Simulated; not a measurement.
**ThS (antiNiAs): a single-point run**

Wanted: a converged single-point run for ThS (antiNiAs), and a check of what comes out. The structure is shown as the input types it.

Method: DFT PBEsol, scalar-relativistic, plane waves, PAW.

## (1) The structure to begin with

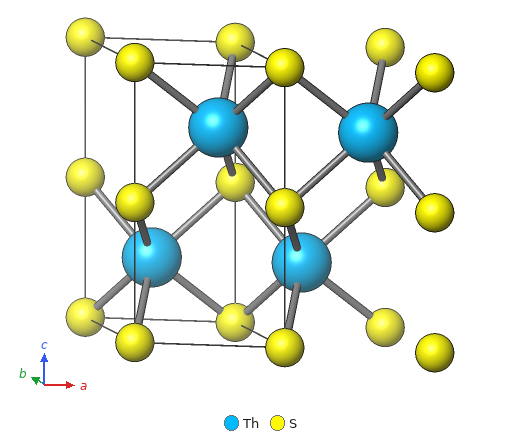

Start, viewed slightly off an axis; thorium blue, sulfur yellow. 2×1×1 cells are drawn. Atoms on the faces are drawn again on the opposite ones.

Structure file:

```cif
data_structure
_symmetry_space_group_name_H-M 'P 1'
_symmetry_Int_Tables_number 1
_cell_length_a 3.8420
_cell_length_b 3.8420
_cell_length_c 7.1516
_cell_angle_alpha 90.000
_cell_angle_beta 90.000
_cell_angle_gamma 120.000
_cell_volume 91.42
loop_
_atom_site_label
_atom_site_type_symbol
_atom_site_fract_x
_atom_site_fract_y
_atom_site_fract_z
_atom_site_occupancy
Th1 Th 0.33333 0.66667 0.25000 1
Th2 Th 0.66667 0.33333 0.75000 1
S1 S 0.00000 0.00000 0.00000 1
S2 S 0.00000 0.00000 0.50000 1
```

## (2) Input and run

The input, input.yaml:

```yaml
crystal:
  lattice:
    - [3.842025187095, -2.886754148628e-11, 0.0]
    - [-1.921012593523, 3.327291414019, 0.0]
    - [0.0, 0.0, 7.1515626117]
  atoms:
    - { symbol: Th, position: [0.3333333333333, 0.6666666666667, 0.25] }
    - { symbol: Th, position: [0.6666666666667, 0.3333333333333, 0.75] }
    - { symbol: S, position: [0.0, 0.0, 0.0] }
    - { symbol: S, position: [0.0, 0.0, 0.5] }
basis:
  ecutwfc: 420
  ecutrho_ratio: 4
kpoints:
  mp_grid: { grid: [10, 10, 4] }
hamiltonian:
  xc: pbesol
scf:
  occupations: { method: gaussian, width: 0.05 }
  max_iter: 2
output:
  forces: true
  stress: true
```

Started as:

```sh
$ dft run input.yaml --threads 4 --pin off --max-ram 4096MiB --backend cpu --events-out ev --progress --plain --runs-dir out
```

Q: Will this input give a usable result? If not, why, and what should change?

The SCF did not converge in 2 cycles. The density residual dr2 fell from 0.0131 to 0.00408 eV (threshold 1.0e-7) and was still falling. Nothing that it prints is a result.

In the input, scf.max_iter is 2. The cap on SCF cycles is too low for this system: the loop was cut off before the input and output densities agreed.

What to do: delete scf.max_iter (the default then holds).

Run time: the run behind this (4 atoms in its input, 2 SCF iterations) lasted 0.75 s of wall time on 4 threads of Arm Neoverse V2. The host was shared, so the time is rough. The program was a development build.
